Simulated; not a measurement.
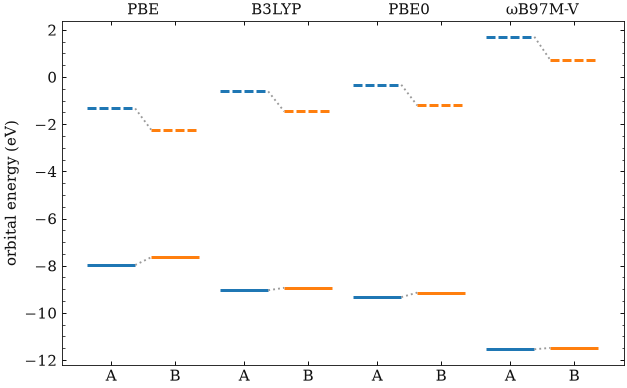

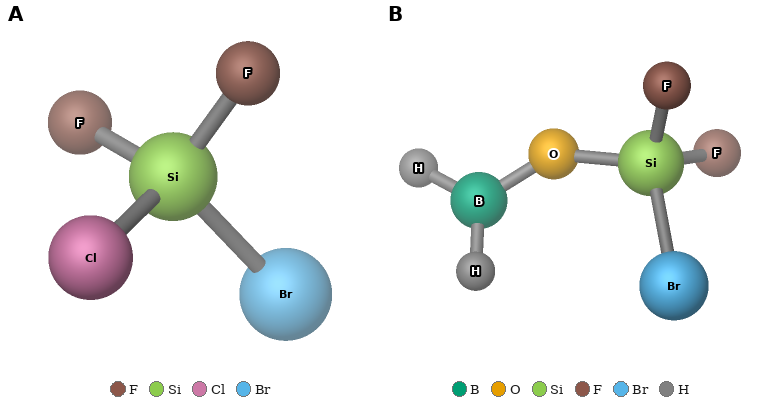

One change: A, SiBrClF₂ (SMILES F[Si](F)(Cl)Br), becomes B, BSiH₂OBrF₂ (SMILES BO[Si](F)(F)Br). Cl on Si is replaced by BH₂O (bound through O). HOMO (solid) and LUMO (dashed) computed in def2-TZVPP at PBE0-D4/def2-TZVP geometries, both minima by their frequencies, gas phase. Empty levels above zero depend strongly on the basis.

### What does the change do to HOMO and LUMO?

PBE: the HOMO rises by 0.33 eV, the LUMO falls by 0.90 eV, and the separation goes from 6.64 to 5.41 eV. B3LYP: the HOMO rises by 0.10 eV, the LUMO falls by 0.85 eV, and the separation goes from 8.43 to 7.48 eV. PBE0: the HOMO rises by 0.19 eV, the LUMO falls by 0.88 eV, and the separation goes from 9.00 to 7.93 eV. ωB97M-V: the HOMO rises by 0.06 eV, the LUMO falls by 0.99 eV, and the separation goes from 13.25 to 12.21 eV.

### Do the functionals agree on the effect?

They agree on the direction for both levels; the HOMO shift lies between 0.06 and 0.33 eV and the LUMO shift between −0.99 and −0.85 eV, while the separations themselves differ by up to 6.8 eV between functionals.

Caveats: one conformer of each flexible molecule.
